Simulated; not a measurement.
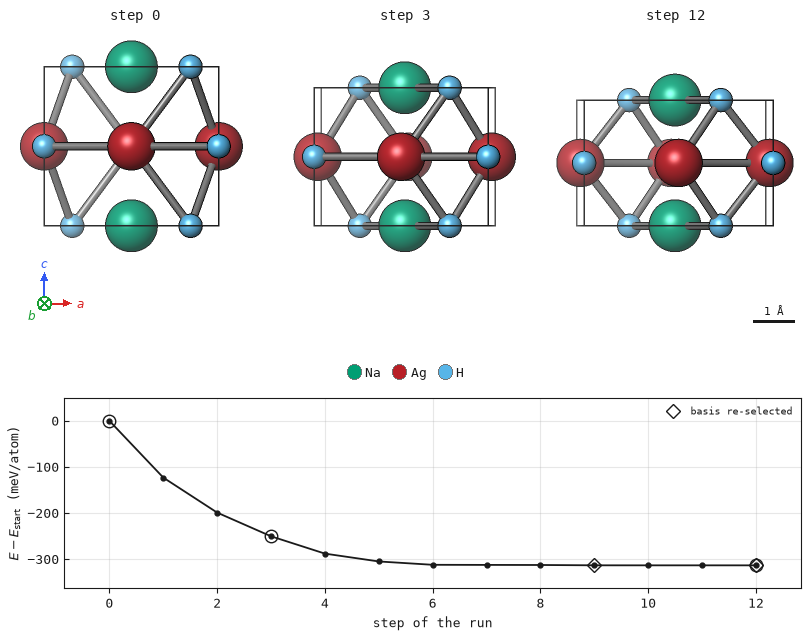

Frames of a relaxation of a crystal of NaAg2H3 (built on the CeAl2Cu3-65 type type), marked on the history of the run. A ball-and-stick model of the cell of the calculation, seen along the b axis.

Method: DFT, PBEsol, plane waves, PAW. Set-up: plane-wave cutoff 420 eV; k-point mesh 6 × 6 × 6; occupations fermi dirac; smearing width 0.03 eV; no spin polarisation; cell and atoms relaxed; force threshold 0.01 eV/Å; at most 120 steps.

> Describe the path.

The largest moves relative to the cell, 1.00 Å, are those of H atoms. Na and Ag stay in place. The volume changes by −7.4 %, with a = b 4.888 → 5.392 Å (+10.3 %), c 3.922 → 3.101 Å (−20.9 %), γ 118.2° → 122.1°. Some distances before and after: Na–Na 3.922 → 3.101 Å, H–Na 2.844 → 2.200 Å, Ag–H 2.445 → 2.033 Å, Ag–H 2.444 → 2.696 Å. New near contacts form: H–Na (2.84 → 2.20 Å). The space group stays Cmmm (No. 65). After 10 accepted moves (12 points after the start) the energy has fallen by 313 meV per atom. The largest force component goes from 0.84 to 0.0015 eV/Å. Pressure: −4.35 GPa at the start and 0.00 GPa at the end. At 2 points the geometry stayed and the basis and grid were re-selected for the new cell (energy shift of 0.7 meV per atom at most each time). Energy changes below include the shifts from bases selected anew. From step 0 to 3: H atoms move most (0.56 Å), volume −13.9 %, energy −250 meV per atom. From step 3 to 12: H atoms move most (0.34 Å), volume +7.5 %, energy −63.0 meV per atom.

```
step  E − E(0), meV/atom  largest force component, eV/Å  pressure, GPa  volume, Å³/atom                      note
   0                0.00                         0.8392          -4.35           13.759                          
   1             -123.01                         0.8476          -3.25           12.765                          
   2             -198.90                         0.6680          -0.99           12.095                          
   3             -250.27                         0.3484           0.59           11.850                          
   4             -287.80                         0.0706           1.60           11.869                          
   5             -304.81                         0.0232           1.54           12.083                          
   6             -312.04                         0.0041           0.75           12.479                          
   7             -312.27                         0.0014          -0.38           12.737                          
   8             -312.45                         0.0013          -0.02           12.677                          
   9             -313.15                         0.0013           0.10           12.677  same geometry, new basis
  10             -313.21                         0.0021           0.10           12.710                          
  11             -313.21                         0.0014          -0.01           12.734                          
  12             -313.23                         0.0015           0.00           12.734  same geometry, new basis
```

The PBEsol relaxation behind this (6 atoms in its input) took 26 s of wall time on 2 threads of AMD EPYC 7R13 (Zen 3), with a peak memory of 0.57 GiB. The command was `dft run input.yaml --threads 2 --pin off --max-ram 29491MiB --backend cpu --events-out ev --progress --plain --runs-dir out`. The host was shared with other jobs. The program was a development build.
